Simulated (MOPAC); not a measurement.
**CH5SSn (SMILES C[S][SnH2]): MNDO**

What is the vertical ionisation energy of CH5SSn at MNDO? 

The results are computed with MOPAC 23.2.5.

6 further runs of the same task are left out: 6 set aside as unsound or not needed.

## 1. The system as given

The species is CH5SSn (8 atoms), meant as a doublet with charge 0. SMILES: `C[S][SnH2]`. The shape was relaxed beforehand at MNDO. This is one conformer, not always the lowest.

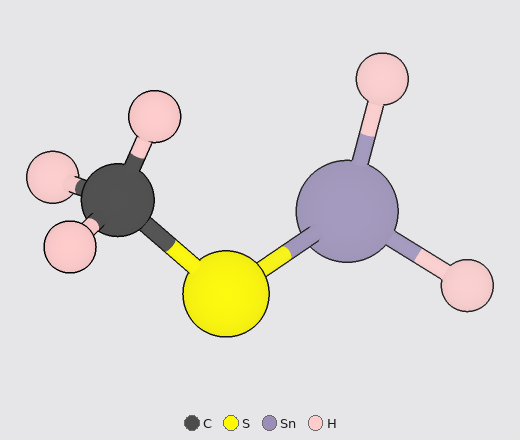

Viewed from a chosen angle; carbon dark grey, sulfur yellow, tin purple, hydrogen pink.

## 2. Vibrational wavenumbers at MNDO

File input.mop:

```
MNDO FORCE UHF DOUBLET THERMO(298,398,100) THREADS=1 AUX(PRECISION=6)
CH5SSn

C     -0.743652 +1     1.201417 +1    -0.385827 +1
S     -0.840504 +1    -0.150663 +1     0.665850 +1
Sn     0.653402 +1    -1.777538 +1     0.218364 +1
H     -1.039359 +1     0.935178 +1    -1.419124 +1
H      0.270779 +1     1.643473 +1    -0.415596 +1
H     -1.447278 +1     1.970615 +1    -0.010406 +1
H      2.083012 +1    -1.175545 +1    -0.133738 +1
H      0.841813 +1    -2.621492 +1     1.551119 +1
```

Run with:

```console
$ mopac input.mop
```

input.out:

```text
MOPAC v23.2.5
MNDO CALCULATION RESULTS
[...]
           Empirical Formula: C H5 S Sn  =     8 atoms
      MOLECULAR POINT GROUP   :   C1
[...]
 DIPOLE           X         Y         Z       TOTAL
 POINT-CHG.    -0.445    -0.302    -1.214     1.328
 HYBRID        -0.829     0.920     1.394     1.865
 SUM           -1.274     0.618     0.180     1.428
          GRADIENT NORM =   0.01990
[...]
          ZERO POINT ENERGY      33.997 KCAL/MOL
[...]
 FREQUENCY            91.11         C 1 -- H 6         +34.1% (670.2%)      0.2%
[...]
 FREQUENCY           159.12         Sn3 -- H 8         +21.3% (205.6%)      0.3%
[...]
 FREQUENCY          2068.46         Sn3 -- H 8         +74.7% ( 85.9%)     99.7%
[...]
 FREQUENCY          3268.98         C 1 -- H 4         +65.2% ( 83.0%)     99.2%
[...]
 FREQUENCY          3270.01         C 1 -- H 5         +54.0% ( 75.5%)     97.9%
[...]
 FREQUENCY          3340.06         C 1 -- H 6         +33.7% ( 56.2%)     96.6%
[...]
   TEMP. (K)   PARTITION FUNCTION   H.O.F.    ENTHALPY  HEAT CAPACITY ENTROPY
                                   KCAL/MOL   CAL/MOLE    CAL/K/MOL  CAL/K/MOL
 298.00  VIB.     0.1425D+02                  1883.6284    11.9722    11.5998
         ROT.     0.9890D+05                   888.2803     2.9808    25.8373
         INT.     0.1409D+07                  2771.9087    14.9531    37.4371
         TRA.     0.2101D+28                  1480.4672     4.9680    41.2587
         TOT.                       22.898    4252.3759    19.9211    78.6958
 298.00  VIB.     0.1425D+02                  1883.6284    11.9722    11.5998
         ROT.     0.9890D+05                   888.2803     2.9808    25.8373
[...]
           FORCE CONSTANT IN CARTESIAN COORDINATES (Millidynes/A)
    ATOM   CHEMICAL       X               Y               Z
   NUMBER   SYMBOL  FORCE CONSTANT  FORCE CONSTANT  FORCE CONSTANT
      1       C        7.652036        8.638103        8.524584
      2       S        5.874066        2.412878        0.427108
      3      Sn        3.602994        3.237901        1.861949
      4       H        1.461147        1.401419        4.606574
      5       H        1.528822        2.193528        3.768347
      6       H        1.249542        5.491657        0.724801
      7       H        0.725592        1.031578        1.028275
      8       H        2.164251        0.198482        0.460965
[...]
 * JOB ENDED NORMALLY *
[...]
```

Wall time 0.08 s (1 thread of Intel Xeon 6975P-C (Granite Rapids), shared host).

## 3. The singlet cation: the energy at MNDO

File job.mop:

```
CHARGE=1 1SCF DISP MNDO AUX(PRECISION=6) THREADS=1
CH5SSn, MNDO

C -0.743652 1 1.201417 1 -0.385827 1
S -0.840504 1 -0.150663 1 0.665850 1
Sn 0.653402 1 -1.777538 1 0.218364 1
H -1.039359 1 0.935178 1 -1.419124 1
H 0.270779 1 1.643473 1 -0.415596 1
H -1.447278 1 1.970615 1 -0.010406 1
H 2.083012 1 -1.175545 1 -0.133738 1
H 0.841813 1 -2.621492 1 1.551119 1
```

Run with:

```console
$ mopac job.mop
```

job.out:

```text
MOPAC v23.2.5
MNDO CALCULATION RESULTS

 *  MNDO       - The MNDO Hamiltonian to be used
 *
 *
 *
 *                 CHARGE ON SYSTEM = +1
 *
 *
 *
 *  1SCF       - DO 1 SCF AND THEN STOP
 *  THREADS=1  - MULTI-THREADING NOT USED
 *  AUX        - OUTPUT AUXILIARY INFORMATION
 *  DISP       - PRINT DISPERSION AND HYDROGEN BOND ENERGIES
CHARGE=1 1SCF DISP MNDO AUX(PRECISION=6) THREADS=1
 CH5SSn, MNDO

   ATOM   CHEMICAL          X               Y               Z
  NUMBER   SYMBOL      (ANGSTROMS)     (ANGSTROMS)     (ANGSTROMS)

     1       C         -0.74365200  *   1.20141700  *  -0.38582700  *
     2       S         -0.84050400  *  -0.15066300  *   0.66585000  *
     3      Sn          0.65340200  *  -1.77753800  *   0.21836400  *
     4       H         -1.03935900  *   0.93517800  *  -1.41912400  *
     5       H          0.27077900  *   1.64347300  *  -0.41559600  *
     6       H         -1.44727800  *   1.97061500  *  -0.01040600  *
     7       H          2.08301200  *  -1.17554500  *  -0.13373800  *
     8       H          0.84181300  *  -2.62149200  *   1.55111900  *

          CARTESIAN COORDINATES

    NO.       ATOM           X           Y           Z

     1         C         -0.7437      1.2014     -0.3858
     2         S         -0.8405     -0.1507      0.6659
     3        Sn          0.6534     -1.7775      0.2184
     4         H         -1.0394      0.9352     -1.4191
     5         H          0.2708      1.6435     -0.4156
     6         H         -1.4473      1.9706     -0.0104
     7         H          2.0830     -1.1755     -0.1337
     8         H          0.8418     -2.6215      1.5511

           Empirical Formula: C H5 S Sn  =     8 atoms

      MOLECULAR POINT GROUP   :   C1

      RHF CALCULATION, NO. OF DOUBLY OCCUPIED LEVELS = 9

 -------------------------------------------------------------------------------
 CHARGE=1 1SCF DISP MNDO AUX(PRECISION=6) THREADS=1
 CH5SSn, MNDO

     1SCF WAS SPECIFIED, SO BFGS WAS NOT USED
     SCF FIELD WAS ACHIEVED

                              MNDO CALCULATION

          FINAL HEAT OF FORMATION =        235.15200 KCAL/MOL =     983.87595 KJ/MOL

          TOTAL ENERGY            =     -11827.49813 KCAL/MOL = ELECTRONIC ENERGY + CORE-CORE REPULSION
          ENERGY OF ATOMS         =      12062.65012 KCAL/MOL
                              SUM =        235.15200 KCAL/MOL
          DISPERSION ENERGY       =          0.00000 KCAL/MOL
                              SUM =        235.15200 KCAL/MOL = FINAL HEAT OF FORMATION

          TOTAL ENERGY            =       -512.88886 EV
          ELECTRONIC ENERGY       =      -1333.70382 EV
          CORE-CORE REPULSION     =        820.81496 EV
          COSMO AREA              =        124.07 SQUARE ANGSTROMS
          COSMO VOLUME            =        116.32 CUBIC ANGSTROMS

          IONIZATION POTENTIAL    =         15.797559 EV
          HOMO LUMO ENERGIES (EV) =        -15.798 -8.912
          NO. OF FILLED LEVELS    =          9
          MOLECULAR WEIGHT        =        167.8005         POINT GROUP:  C1

          MOLECULAR DIMENSIONS (Angstroms)

            Atom       Atom       Distance
            H     8    H     6     5.36337
            H     7    S     2     2.57978
            H     4    H     5     1.63015

          SCF CALCULATIONS        =          1

          WALL-CLOCK TIME         =      0.004 SECONDS
          COMPUTATION TIME        =      0.004 SECONDS

   ATOM   CHEMICAL          X               Y               Z
  NUMBER   SYMBOL      (ANGSTROMS)     (ANGSTROMS)     (ANGSTROMS)

     1       C         -0.74365200  *   1.20141700  *  -0.38582700  *
     2       S         -0.84050400  *  -0.15066300  *   0.66585000  *
     3      Sn          0.65340200  *  -1.77753800  *   0.21836400  *
     4       H         -1.03935900  *   0.93517800  *  -1.41912400  *
     5       H          0.27077900  *   1.64347300  *  -0.41559600  *
     6       H         -1.44727800  *   1.97061500  *  -0.01040600  *
     7       H          2.08301200  *  -1.17554500  *  -0.13373800  *
     8       H          0.84181300  *  -2.62149200  *   1.55111900  *

                             CARTESIAN COORDINATES

   1    C       -0.743652000     1.201417000    -0.385827000
   2    S       -0.840504000    -0.150663000     0.665850000
   3   Sn        0.653402000    -1.777538000     0.218364000
   4    H       -1.039359000     0.935178000    -1.419124000
   5    H        0.270779000     1.643473000    -0.415596000
   6    H       -1.447278000     1.970615000    -0.010406000
   7    H        2.083012000    -1.175545000    -0.133738000
   8    H        0.841813000    -2.621492000     1.551119000

           Empirical Formula: C H5 S Sn  =     8 atoms

      MOLECULAR POINT GROUP   :   C1

                  EIGENVALUES
 -37.05566 -27.66131 -23.95651 -19.92642 -19.75711 -19.29454 -17.90957 -16.63971
 -15.79756  -8.91193  -5.83652  -3.78996  -3.44532  -2.80702  -1.11973  -1.04911
   0.54779

              NET ATOMIC CHARGES AND DIPOLE CONTRIBUTIONS

  ATOM NO.   TYPE          CHARGE      No. of ELECS.   s-Pop       p-Pop
    1          C          -0.102917        4.1029     1.25224     2.85068
    2          S           0.295763        5.7042     1.85170     3.85254
    3         Sn           0.541311        3.4587     1.61665     1.84204
    4          H           0.070600        0.9294     0.92940
    5          H           0.053414        0.9466     0.94659
    6          H           0.099279        0.9007     0.90072
    7          H           0.006315        0.9937     0.99369
    8          H           0.036236        0.9638     0.96376
 DIPOLE           X         Y         Z       TOTAL
 POINT-CHG.    -1.104     1.500     0.170     1.870
 HYBRID         1.034    -0.118    -1.223     1.606
 SUM           -0.071     1.381    -1.053     1.739

          ATOMIC ORBITAL ELECTRON POPULATIONS

     Atom    s        px        py        pz
    1  C   1.25224   1.00587   0.90192   0.94289
    2  S   1.85170   1.70375   1.00659   1.14220
    3 Sn   1.61665   0.76972   0.54495   0.52738
    4  H   0.92940
    5  H   0.94659
    6  H   0.90072
    7  H   0.99369
    8  H   0.96376

 *                    *
 * JOB ENDED NORMALLY *
 *                    *

 TOTAL JOB TIME:             0.00 SECONDS

 == MOPAC DONE ==
```

Run time: 0.02 s. Hardware: 1 thread of Intel Xeon 6975P-C (Granite Rapids), shared host.

## 4. What came out

At MNDO:

```
                                          quantity           value
                    run 2, MNDO: heat of formation   22.9 kcal/mol
           run 2, MNDO: lowest harmonic wavenumber         91 cm⁻¹
          run 2, MNDO: highest harmonic wavenumber       3340 cm⁻¹
                    run 2, MNDO: zero-point energy    142.2 kJ/mol
                      singlet cation: total energy    -18.84832 Eh
                       singlet cation: HOMO energy       -15.80 eV
                       singlet cation: LUMO energy        -8.91 eV
                     singlet cation: HOMO–LUMO gap         6.89 eV
                 singlet cation: heat of formation  235.2 kcal/mol
vertical ionisation energy (to the singlet cation)        9.204 eV
```

What this shows: Removing an electron at fixed nuclei costs 9.20 eV (212 kcal/mol). Only the singlet of the ionised species was computed; a triplet could lie lower. All 18 modes (run 2, MNDO) are real, so the shape is a minimum at this level.
